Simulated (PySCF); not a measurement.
CHF3W (W(CH)F3)

Input file:

```
{"job": {"kind": "sp", "xc": "r2SCAN", "basis": "ma-def2-SVP", "d3": "d3bj", "grid": 3}, "charge": 0, "multiplicity": 1}
W     -0.027766     0.015764    -0.552428
C      0.070495    -0.033577     1.197902
H      0.123861    -0.060640     2.295991
F      1.771564     0.057019    -1.096271
F     -0.990898     1.593048    -0.895374
F     -0.940793    -1.567545    -0.992780
```

Command:

```sh
OMP_NUM_THREADS=1 python redox_run.py task.json out
```

Geometry: BP86-D3(BJ)/def2-SVP; core potentials replace the inner electrons of W.

All numbers below come from DFT single point, gas phase, functional r2SCAN in PySCF 2.14.0, density-fitted response routines.

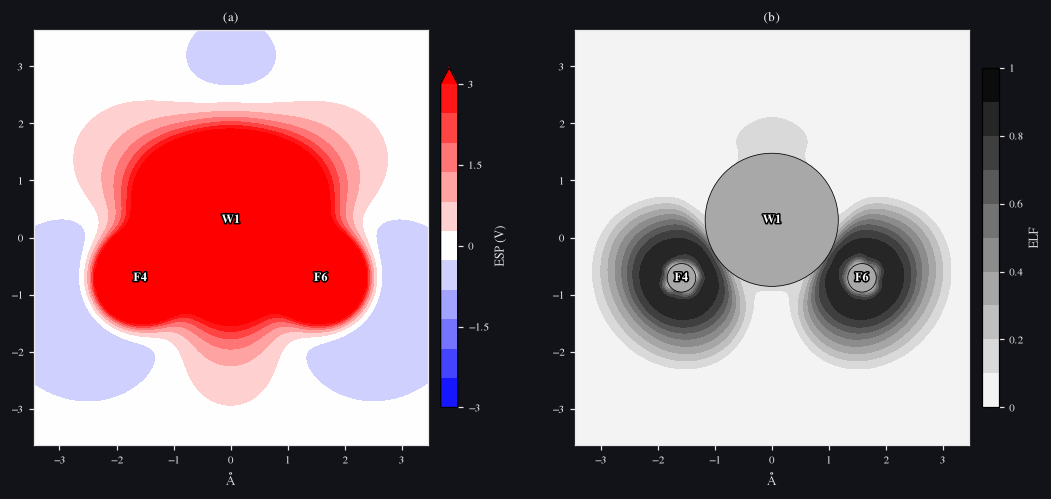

Figure 1. (a) molecular electrostatic potential; (b) electron localisation function on the plane of atoms F4, W1 and F6. Grey discs cover the atomic cores in the ELF map.

What do the fields say about this system?

Answer.
- The section cuts through W and F sites.
- W–F (1.88 Å): the ELF peaks at about 0.85 in the valence shell of F, 0.5 Å from its nucleus, and drops to about 0.20 between the two atoms.
- In this plane, outside the dense part of the molecule, the potential is most negative (−0.8 V) near F4 and F6.

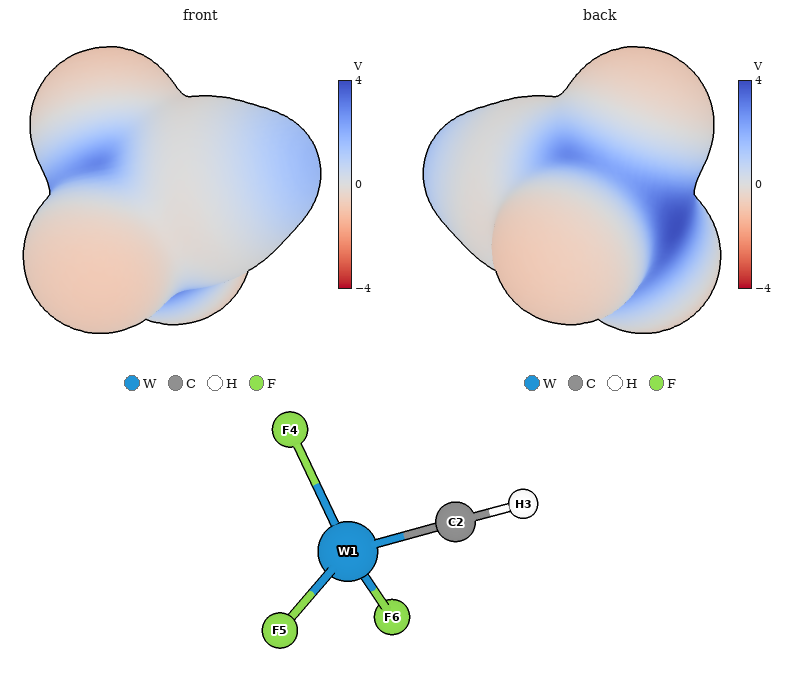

Figure 2. The electrostatic potential painted on the density surface at 0.002 e/bohr³, seen from the front and from behind; red is negative and blue positive. The bare structure is drawn below in the same view.

Describe the electrostatic potential map.

Answer. The most negative region (about −0.8 V) lies over F4, F5 and F6, the most positive (about +3.8 V) over W1.

What dipole moment does the calculation give?

Answer. Its dipole moment is 0.19 D.

Cost: the PySCF run behind this (6 atoms in its input) took 9.2 s of wall time on one thread of Intel Xeon 6975P-C, with a peak memory of 0.45 GiB. The host was shared with other jobs, which can slow a run.
